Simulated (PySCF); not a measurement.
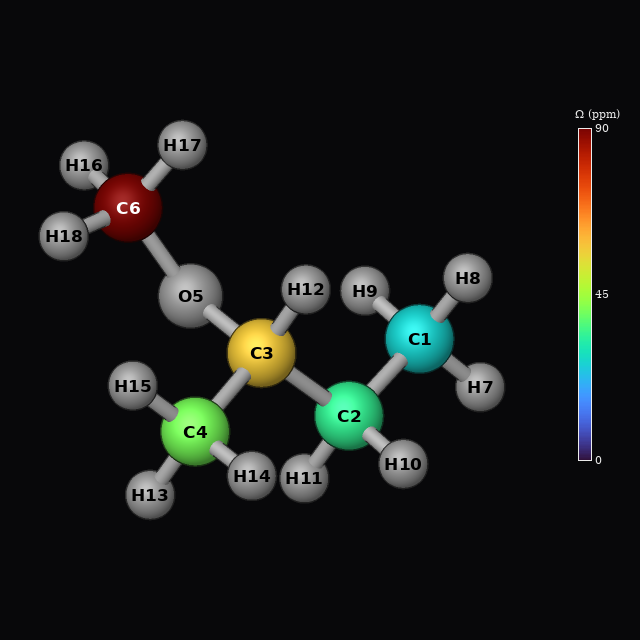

The C atoms are coloured by the span of their shielding tensor. The computed structure is the end point of a PBE0-D3(BJ)/def2-SVP optimisation. No frequency run is at hand to confirm it as a minimum. Method: GIAO ωB97X-D/pcSseg-1 NMR shielding, non-relativistic, gas phase (PySCF 2.14.0). Principal shieldings σ11 ≤ σ22 ≤ σ33, span Ω = σ33 − σ11, skew κ = 3(σiso − σ22)/Ω.

Which C atom has the most anisotropic shielding?

C6, with a span of 89 ppm.

Give the shielding tensors of the C atoms.

| atom | σ11 | σ22 | σ33 | σiso | Ω | κ |
| --- | --- | --- | --- | --- | --- | --- |
| C1 | 158.5 | 171.6 | 185.0 | 171.7 | 26.6 | 0.01 |
| C2 | 136.7 | 146.0 | 170.9 | 151.2 | 34.2 | 0.45 |
| C3 | 85.9 | 89.7 | 143.3 | 106.3 | 57.4 | 0.87 |
| C4 | 145.6 | 163.7 | 186.4 | 165.2 | 40.8 | 0.11 |
| C6 | 92.1 | 108.7 | 181.6 | 127.5 | 89.5 | 0.63 |

Shieldings and span in ppm.

Time and hardware: the wB97X-D/pcSseg-1 NMR shielding run behind this (18 atoms in its input) took 20 s of wall time on one thread of Arm Neoverse V1, with a peak memory of 0.79 GiB. The host was shared with other jobs, which can slow a run.
